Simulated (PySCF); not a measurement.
Input file:

```
{"job": {"kind": "inter", "xc": "PBE0", "basis": "def2-SVP"}, "charge": 0, "multiplicity": 1, "parts": [{"atoms": "0-9", "charge": 0, "multiplicity": 1}, {"atoms": "10-18", "charge": 0, "multiplicity": 1}]}
C     -1.825979     0.131984     0.001959
C     -0.606724    -0.395572    -0.001952
C      0.605956     0.393606    -0.001970
C      1.826747    -0.130018     0.001963
H     -2.713764    -0.476526     0.001380
H     -1.977718     1.199248     0.006569
H     -0.476107    -1.470296    -0.003478
H      0.473053     1.467996    -0.006425
H      2.711796     0.482757     0.003611
H      1.982078    -1.196758     0.004617
O      2.229125    -0.605287     3.600888
C      1.123709    -0.167984     3.599982
C      0.664425     1.251302     3.600625
C     -0.664877     1.251278     3.599146
C     -1.123569    -0.168188     3.599587
O     -2.228910    -0.605542     3.601528
O      0.000097    -0.955579     3.598245
H      1.356882     2.071042     3.602112
H     -1.358134     2.070511     3.597758
```

Run with:

```sh
OMP_NUM_THREADS=1 python cluster_run.py task.json out
```

Geometry: GFN2-xTB parts, rigid stack.

Computed with PySCF, PBE0/def2-SVP, SCF density, gas phase.

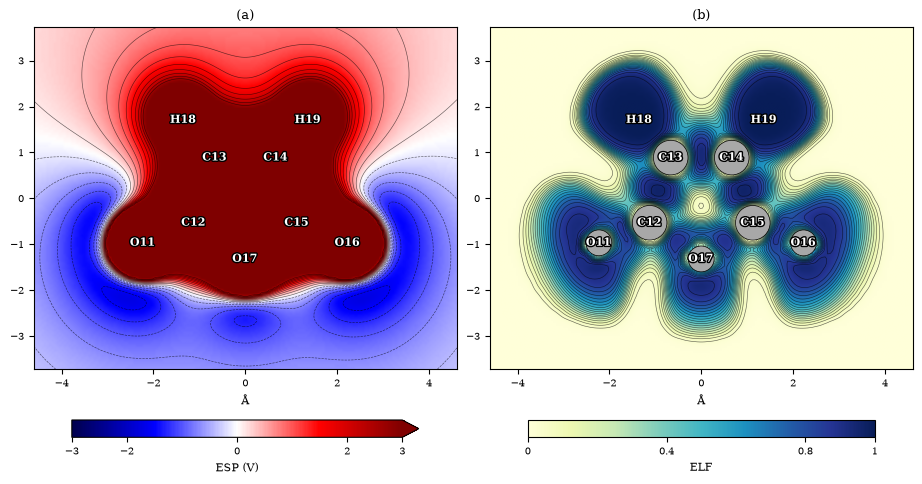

C4H6···C4H2O3 (SMILES C=CC=C.O=C1C=CC(=O)O1). (a) electrostatic potential; (b) ELF on the plane of atoms C15, C14 and H19. Grey discs cover the atomic cores in the ELF map.

**What does the map show?**

The plane passes through O, C and H nuclei. C–O (1.19 Å): the ELF peaks at about 0.85 between the atoms (a short, multiple covalent bond). C–C (1.33 Å): the ELF peaks at about 0.95 between the atoms: a short, multiple covalent bond. C–H (1.07 Å): the ELF climbs to about 1 towards the hydrogen, as it does in any bond to H: an ordinary covalent bond to hydrogen. C–O (1.37 Å): the ELF peaks at about 0.90 between the atoms (a shared but strongly polarised pair). C–C (1.49 Å): the ELF peaks at about 0.95 between the atoms, as expected for a covalent bond. The ELF also peaks beside O17, O11 and O16, away from the bonds: lone-pair regions. Outside the dense part of the complex the potential is most negative (−1.7 V) near O16.

The PySCF run behind this (19 atoms in its input) took 1.9 min of wall time on one thread of Arm Neoverse N1, with a peak memory of 0.64 GiB. The host was shared, so the time is rough.
